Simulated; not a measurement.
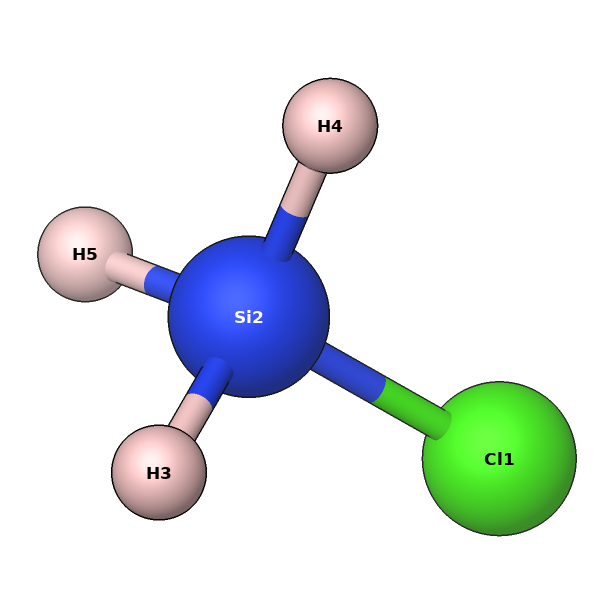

Atoms carry their numbers in the input. Computed geometry: PBE0-D4/def2-TZVP optimisation.

Q: What is the geometry at Si2?

A: Si2 has 4 neighbours (Cl1 at 2.05, H3 at 1.48, H4 at 1.48, H5 at 1.48 Å); the arrangement is tetrahedral.

Timing: the PBE0-D4/def2-TZVP relaxation behind this (5 atoms in its input) needed 1.6 s (wall time) on 8 threads of Arm Neoverse V1. The host was shared, and the program was a development build.
